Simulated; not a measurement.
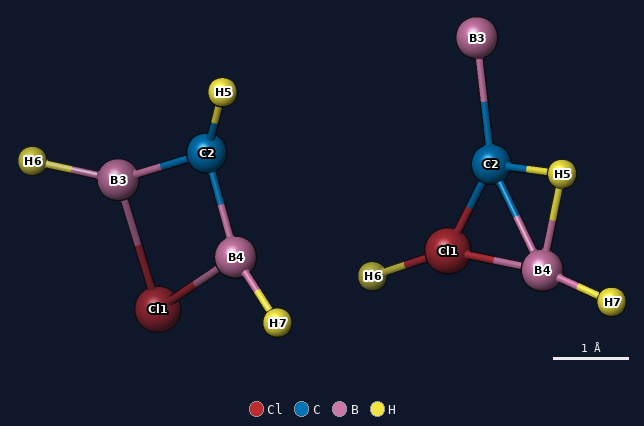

Two geometries of CH₃B₂Cl, drawn at one scale. One is the start of a relaxation, the other its converged end. A ball-and-stick model, seen from a free direction.

Theory: RKS PBE-D4/def2-SVP. Settings: force threshold 0.03 eV/Å; at most 250 steps.

Question: Which one is relaxed?

Answer: The left one is the relaxed one. The largest move after the best rigid fit is that of B3, 2.08 Å. Largest moves by element: B 2.08 Å, H 1.72 Å, Cl 1.12 Å, C 0.59 Å. Near-neighbour distances that change, for instance: B3–H6 3.842 → 1.207 Å, Cl1–H6 1.330 → 2.685 Å, Cl1–C2 1.444 → 2.699 Å, B3–B4 3.265 → 2.043 Å. New bonds form: B3–H6 (3.84 → 1.21 Å), Cl1–B3 (3.00 → 2.00 Å). Bonds break: Cl1–C2 (1.44 → 2.70 Å), Cl1–H6 (1.33 → 2.68 Å). Among the angles between lasting bonds that change: B4–C2–H5 57.5° → 132.2°, B3–C2–B4 156.4° → 88.8°, Cl1–B4–H7 168.4° → 111.6°. The energy falls by 419.6 kcal/mol in 40 accepted moves (43 points after the start). Largest force component: 14 eV/Å at the start, 0.012 eV/Å at the end. The line search rejected the trial steps at points 15, 26, 40 of the run, counted from 0. The run took 43 s on 2 threads of Arm Neoverse V2 (shared host).
